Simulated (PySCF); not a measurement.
```xyz
4
charge 0, multiplicity 1
B    -0.5640   -0.2798   -0.6798
Br   -0.7575   -1.6894    0.5660
H     0.2925   -0.3763   -1.4982
H    -1.3068    0.6439   -0.5924
```

Describe the molecule in this file.

It has 4 atoms: 1 boron, 1 bromine and 2 hydrogen (BBrH2). This geometry has C2v symmetry. All atoms lie on one plane. Coordination: 1 B trigonal planar.

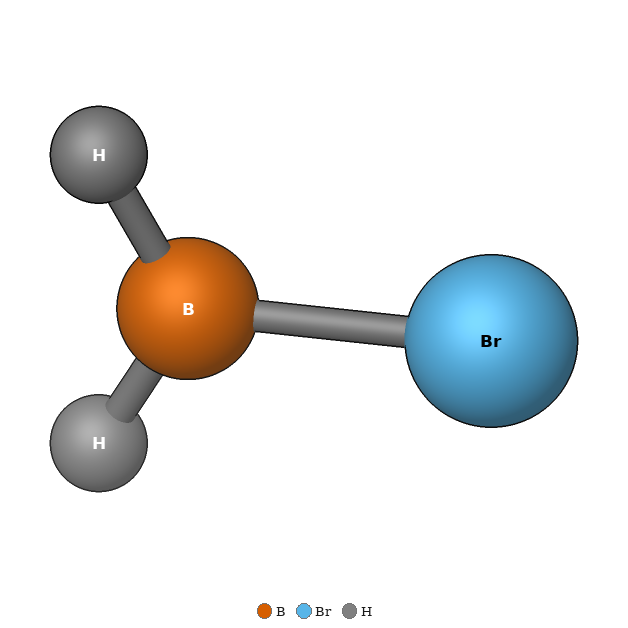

(Drawn from a calculation with PySCF.)

Time and hardware: the PBE0-D4/def2-TZVP vibrational analysis behind this (4 atoms in its input) took 25 s (wall time) on 4 threads of Arm Neoverse V1. The host was shared with other jobs.
